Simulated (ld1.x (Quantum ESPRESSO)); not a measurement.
## Pseudopotential generation for Ca

- system: calcium (Ca, Z = 20), core [Ne], reference valence 3s2 3p6 3d0 4s2 4p0, valence charge 10.
- method: PAW potential, LDA (PZ), scalar-relativistic, made with ld1.x (Quantum ESPRESSO) 7.5

**Summary**

- outcome: generated, but the overlap operator is not positive, so unusable
- configuration tests: test run stopped at test 1 of 9 (negative rho)
- lowest eigenvalue of the overlap operator S in a Bessel basis (separate test): -2.2 (p channel); it is negative, so in a basis up to 400 Ry S is not positive definite
- density cutoff estimated by the generator: 169 Ry
- range over which the phases arctan(r u′/u) at the test radius agree within 0.05 rad (a looser test near the poles than one of phase shifts): s: over the whole range computed; p: between about -2.1 and 1.0 Ry; d: up to about 3.0 Ry
- hardware: 1 CPU thread, shared host
- wall time: 1 s

**Notes**

The p channel couldn't be tested for ghost states or cutoffs, since the overlap operator isn't positive definite there.

**Input file**
```
 &input
   title='Ca', zed=20., rel=1, dft='PZ', iswitch=3,
   config='[Ar] 3d0 4s2 4p0',
   nld=3, rlderiv=2.25, eminld=-5.0, emaxld=5.0, deld=0.02
 /
 &inputp
   pseudotype=3, lpaw=.true., tm=.true., lloc=-1, rcloc=1.55,
   nlcc=.true., new_core_ps=.true.,
   which_augfun='PSQ', rmatch_augfun_nc=.true.,
   file_pseudopw='Ca.UPF', file_wfcaegen='ae.wfc', file_wfcncgen='nc.wfc', file_beta='beta', file_chi='chi', file_wfcusgen='us.wfc'
 /
6
3S  1  0   2.00   0.00  1.70  1.90  0.0
4S  2  0   2.00   0.00  1.70  1.90  0.0
3P  2  1   6.00   0.00  1.75  2.00  0.0
4P  3  1   0.00   0.00  1.75  2.00  0.0
3D  3  2   0.00   0.00  1.55  2.05  0.0
3D  3  2   0.00   0.25  1.55  2.05  0.0
 &test
   configts(1)='3s2 3p6 3d0 4s2 4p0'
 /
```

**Input of the test run**
```
 &input
   title='Ca', zed=20., rel=1, dft='PZ', iswitch=2,
   config='[Ar] 3d0 4s2 4p0'
 /
 &test
   file_pseudo='Ca.UPF', nconf=10,
   configts(1)='3s2 3p6 3d0 4s2 4p0',
   configts(2)='3s2 3p6 3d0 4s1 4p0',
   configts(3)='3s2 3p6 3d0 4s0 4p0',
   configts(4)='3s2 3p6 3d0 4s1.5 4p0',
   configts(5)='3s1 3p6 3d0 4s2 4p0',
   configts(6)='3s2 3p6 3d1 4s0 4p0',
   configts(7)='3s2 3p6 3d0 4s1 4p1',
   configts(8)='3s2 3p6 3d0 4s0 4p2',
   configts(9)='3s2 3p6 3d0 4s1 4p0', lsdts(9)=1,
   configts(10)='3s2 3p6 3d0 4s1.5 4p0', lsdts(10)=1
 /
```

Run as:
```bash
ld1.x < Ca.in > Ca.out
```

**Output**
```
     Program LD1 v.7.5
     --------------------------- All-electron run ----------------------------

     Ca
     scalar relativistic calculation

     atomic number is 20.00
     dft =PZ   lsd =0 sic =0 latt =0  beta=0.20 tr2=1.0E-14
     Exchange-correlation= PZ
                           (   1   1   0   0   0   0   0)
     mesh =1169 r(mesh) =  99.90979 a.u. xmin = -7.00 dx = 0.01250
     1 Ry =  13.60569312 eV, c = 137.03599908

     n l     nl                  e(Ry)          e(Ha)          e(eV)
     1 0     1S 1( 2.00)      -289.4392      -144.7196     -3938.0213
     2 0     2S 1( 2.00)       -30.3638       -15.1819      -413.1205
     2 1     2P 1( 6.00)       -24.5916       -12.2958      -334.5861
     3 0     3S 1( 2.00)        -3.4414        -1.7207       -46.8227
     3 1     3P 1( 6.00)        -2.0563        -1.0281       -27.9772
     3 2     3D 1( 0.00)        -0.1567        -0.0783        -2.1319
     4 0     4S 1( 2.00)        -0.2844        -0.1422        -3.8688
     4 1     4P 1( 0.00)        -0.1059        -0.0530        -1.4413

     final scf error:  8.2E-15 reached in  23 iterations

     Etot =   -1357.377839 Ry,    -678.688920 Ha,  -18468.066335 eV

     Ekin =    1365.740427 Ry,     682.870214 Ha,   18581.845137 eV
     Encl =   -3227.098471 Ry,   -1613.549235 Ha,  -43906.911472 eV
     Eh   =     572.580625 Ry,     286.290313 Ha,    7790.356278 eV
     Exc  =     -68.600421 Ry,     -34.300211 Ha,    -933.356278 eV

     normalization and overlap integrals

     s(1S/1S) =  1.000000  <r> =   0.0770  <r2> =    0.0080  r(max) =   0.0506
     s(2S/2S) =  1.000000  <r> =   0.3655  <r2> =    0.1583  r(max) =   0.3025
     s(2P/2P) =  1.000000  <r> =   0.3284  <r2> =    0.1335  r(max) =   0.2477
     s(3S/3S) =  1.000000  <r> =   1.1584  <r2> =    1.5516  r(max) =   0.9918
     s(3P/3P) =  1.000000  <r> =   1.2740  <r2> =    1.9199  r(max) =   1.0427
     s(3D/3D) =  1.000000  <r> =   2.3275  <r2> =    7.5803  r(max) =   1.2895
     s(4S/4S) =  1.000000  <r> =   3.9719  <r2> =   18.1334  r(max) =   3.3343
     s(4P/4P) =  1.000000  <r> =   5.3404  <r2> =   33.1686  r(max) =   4.3897

     ------------------------ End of All-electron run ------------------------

     --------------------- Generating PAW atomic setup --------------------

      Generating local potential from pseudized AE potential:
      Matching radius rcloc =   1.5500

      Local pseudo, rcloc= 1.536 Estimated cut-off energy=    10.37 Ry

      Computing core charge for nlcc:

       r > 0.61 : true rho core
      Core charge pseudized with two Bessel functions
      Integrated core pseudo-charge :   5.83
      Wfc-us  3S rcutus= 1.924  Estimated cut-off energy=    14.60 Ry
      Wfc-us  4S rcutus= 1.924  Estimated cut-off energy=    29.91 Ry
      Wfc-us  3P rcutus= 2.022  Estimated cut-off energy=    20.44 Ry
      Wfc-us  4P rcutus= 2.022  Estimated cut-off energy=    37.93 Ry
      Wfc-us  3D rcutus= 2.074  Estimated cut-off energy=    26.35 Ry
      Wfc-us  3D rcutus= 2.074  Estimated cut-off energy=    28.55 Ry

     Required augmentation: PSQ   radius:    2.050000

     Q pseudized with Bessel functions
     Expected ecutrho=     168.5754 due to l1=  2   l2=  2

     Estimated PAW energy = -130.022886 Ryd

     The PAW screened D coefficients
     3.55252     2.07903     0.00000     0.00000     0.00000     0.00000
     2.07903     0.89707     0.00000     0.00000     0.00000     0.00000
     0.00000     0.00000    -0.53672     0.18444     0.00000     0.00000
     0.00000     0.00000     0.18444     0.02336     0.00000     0.00000
     0.00000     0.00000     0.00000     0.00000    -0.31942    -0.21305
     0.00000     0.00000     0.00000     0.00000    -0.21305    -0.13634

     The PAW descreened D coefficients (US)
     1.81369    80.97006     0.00000     0.00000     0.00000     0.00000
    80.97006    -0.36356     0.00000     0.00000     0.00000     0.00000
     0.00000     0.00000     3.63677     0.06168     0.00000     0.00000
     0.00000     0.00000     0.06168    -0.38088     0.00000     0.00000
     0.00000     0.00000     0.00000     0.00000     1.30889     1.07574
     0.00000     0.00000     0.00000     0.00000     1.07574     0.87867

     ------------------- End of pseudopotential generation -------------------

     --------------------------- All-electron run ----------------------------

     Ca
     scalar relativistic calculation

     atomic number is 20.00
     dft = SLA  PZ   NOGX NOGC   lsd =0 sic =0 latt =0  beta=0.20 tr2=1.0E-14
     Exchange-correlation=  SLA  PZ   NOGX NOGC
                           (   1   1   0   0   0   0   0)
     mesh =1169 r(mesh) =  99.90979 a.u. xmin = -7.00 dx = 0.01250
     1 Ry =  13.60569312 eV, c = 137.03599908

     n l     nl                  e(Ry)          e(Ha)          e(eV)
     1 0     1S 1( 2.00)      -289.4392      -144.7196     -3938.0213
     2 0     2S 1( 2.00)       -30.3638       -15.1819      -413.1205
     2 1     2P 1( 6.00)       -24.5916       -12.2958      -334.5861
     3 0     3S 1( 2.00)        -3.4414        -1.7207       -46.8227
     3 1     3P 1( 6.00)        -2.0563        -1.0281       -27.9772
     3 2     3D 1( 0.00)        -0.1567        -0.0783        -2.1319
     4 0     4S 1( 2.00)        -0.2844        -0.1422        -3.8688
     4 1     4P 1( 0.00)        -0.1059        -0.0530        -1.4413

     final scf error:  8.2E-15 reached in  23 iterations

     Etot =   -1357.377839 Ry,    -678.688920 Ha,  -18468.066335 eV

     Ekin =    1365.740427 Ry,     682.870214 Ha,   18581.845137 eV
     Encl =   -3227.098471 Ry,   -1613.549235 Ha,  -43906.911472 eV
     Eh   =     572.580625 Ry,     286.290313 Ha,    7790.356278 eV
     Exc  =     -68.600421 Ry,     -34.300211 Ha,    -933.356278 eV

     normalization and overlap integrals

     s(1S/1S) =  1.000000  <r> =   0.0770  <r2> =    0.0080  r(max) =   0.0506
     s(2S/2S) =  1.000000  <r> =   0.3655  <r2> =    0.1583  r(max) =   0.3025
     s(2P/2P) =  1.000000  <r> =   0.3284  <r2> =    0.1335  r(max) =   0.2477
     s(3S/3S) =  1.000000  <r> =   1.1584  <r2> =    1.5516  r(max) =   0.9918
     s(3P/3P) =  1.000000  <r> =   1.2740  <r2> =    1.9199  r(max) =   1.0427
     s(3D/3D) =  1.000000  <r> =   2.3275  <r2> =    7.5803  r(max) =   1.2895
     s(4S/4S) =  1.000000  <r> =   3.9719  <r2> =   18.1334  r(max) =   3.3343
     s(4P/4P) =  1.000000  <r> =   5.3404  <r2> =   33.1686  r(max) =   4.3897

     ------------------------ End of All-electron run ------------------------

     Computing logarithmic derivative in   2.24912
     Computing logarithmic derivative in   2.24912
     Computing the partial wave expansion
     R is outside the sphere for l=    0 j= 0.00
     R is outside the sphere for l=    0 j= 0.00
     R is outside the sphere for l=    1 j= 0.00
     R is outside the sphere for l=    1 j= 0.00
     R is outside the sphere for l=    2 j= 0.00
     R is outside the sphere for l=    2 j= 0.00

     ---------------------- Testing the pseudopotential ----------------------

     Ca
     scalar relativistic calculation

     atomic number is 20.00   valence charge is 10.00
     dft = SLA  PZ   NOGX NOGC   lsd =0 sic =0 latt =0  beta=0.20 tr2=1.0E-14
     mesh =1169 r(mesh) =  99.90979 xmin = -7.00 dx = 0.01250

     n l     nl             e AE (Ry)        e PS (Ry)    De AE-PS (Ry)
     1 0     3S   1( 2.00)       -3.44140       -3.44137       -0.00004
     2 1     3P   1( 6.00)       -2.05629       -2.05626       -0.00003
     3 2     3D   1( 0.00)       -0.15669       -0.15668       -0.00002
     2 0     4S   1( 2.00)       -0.28435       -0.28435       -0.00000
     3 1     4P   1( 0.00)       -0.10593       -0.10593       -0.00000

     eps = 1.9E-15  iter = 20

     Etot =   -1357.377839 Ry,    -678.688920 Ha,  -18468.066335 eV
     Etotps =  -130.022883 Ry,     -65.011442 Ha,   -1769.051452 eV

     Ekin =      90.206493 Ry,      45.103246 Ha,    1227.321857 eV
     Encl =    -208.458927 Ry,    -104.229463 Ha,   -2836.228185 eV
     Ehrt =      56.830066 Ry,      28.415033 Ha,     773.212444 eV
     Ecxc =     -68.600516 Ry,     -34.300258 Ha,    -933.357567 eV
     (Ecc =     -18.215108 Ry,      -9.107554 Ha,    -247.829176 eV)

     ---------------------- End of pseudopotential test ----------------------
```

**Output of the test run (extracts)**
```
     ---------------------- Testing the pseudopotential ----------------------

     Ca
     scalar relativistic calculation

     atomic number is 20.00   valence charge is 10.00
     dft =SLA  PZ   NOGX NOGC   lsd =0 sic =0 latt =0  beta=0.20 tr2=1.0E-14
     mesh =1169 r(mesh) =  99.90979 xmin = -7.00 dx = 0.01250

     n l     nl             e AE (Ry)        e PS (Ry)    De AE-PS (Ry)
     1 0     3S   1( 2.00)       -3.44140       -3.44137       -0.00004
     2 1     3P   1( 6.00)       -2.05629       -2.05626       -0.00003
     3 2     3D   1( 0.00)       -0.15669       -0.15668       -0.00002
     2 0     4S   1( 2.00)       -0.28435       -0.28435       -0.00000
     3 1     4P   1( 0.00)       -0.10593       -0.10593       -0.00000

     eps = 2.2E-16  iter = 20

     Etot =   -1357.377839 Ry,    -678.688920 Ha,  -18468.066335 eV
     Etotps =  -130.022883 Ry,     -65.011442 Ha,   -1769.051452 eV

     Ekin =      90.206493 Ry,      45.103246 Ha,    1227.321857 eV
     Encl =    -208.458927 Ry,    -104.229463 Ha,   -2836.228185 eV
     Ehrt =      56.830066 Ry,      28.415033 Ha,     773.212444 eV
     Ecxc =     -68.600516 Ry,     -34.300258 Ha,    -933.357567 eV
     (Ecc =     -18.215108 Ry,      -9.107554 Ha,    -247.829176 eV)

     ---------------------- End of pseudopotential test ----------------------
```

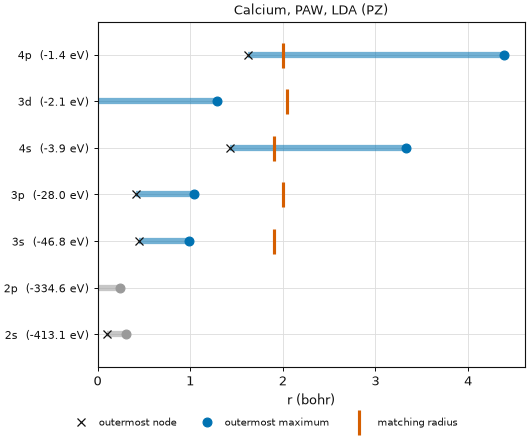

Figure 1. Outer shells of the all-electron reference atom: each bar runs from the outermost node (or the nucleus) to the outermost maximum of u(r); the tick is the radius chosen for the pseudo-wave. Shells without a tick have no pseudo-wave of their own. Levels, nodes and maxima are from ld1.x, scalar-relativistic.

- Radii against the shells: 3s: 1.90 bohr, outside the maximum; 3p: 2.00 bohr, outside the maximum; 4s: 1.90 bohr, between node and maximum; 3d: 2.05 bohr, outside the maximum; 4p: 2.00 bohr, between node and maximum. The p channel couldn't be tested for ghost states or cutoffs, since the overlap operator isn't positive definite there.

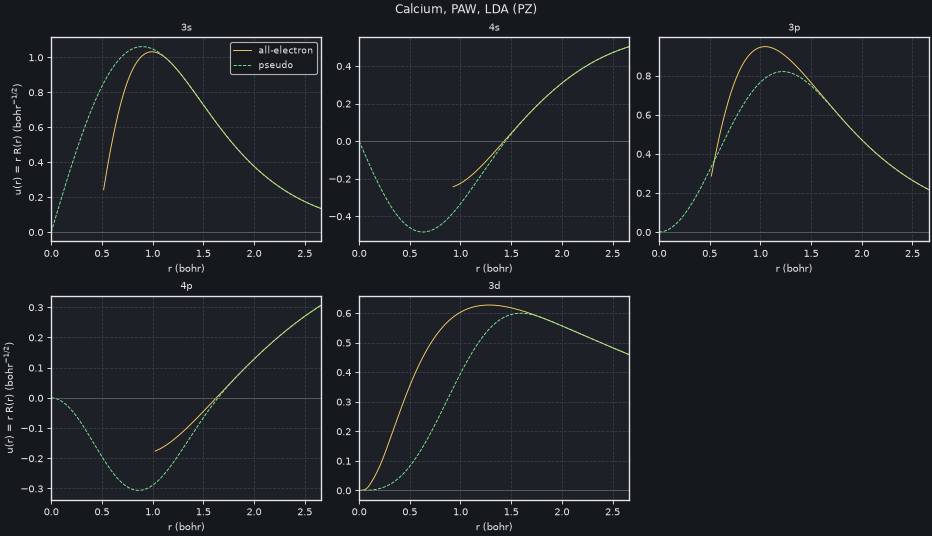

Figure 2. All-electron valence functions (solid) with their pseudo partners (dashed). The innermost oscillations of some all-electron curves aren't drawn. Reference configuration 3s2 3p6 3d0 4s2 4p0.

- Matching radii: 3s at 1.90 bohr; 4s at 1.90 bohr; 3p at 2.00 bohr; 4p at 2.00 bohr; 3d at 2.05 bohr. The curves merge smoothly, so the plot gives these only roughly.
- Nodes of the pseudo-waves: 3s has no node; 4s has a node at about 1.4 bohr; 3p has no node; 4p has a node at about 1.6 bohr; 3d has no node. A node in 4s and 4p is allowed, since a lower shell of the same l is also in the valence. The potential isn't sound: its overlap operator has a negative eigenvalue, -2.2.
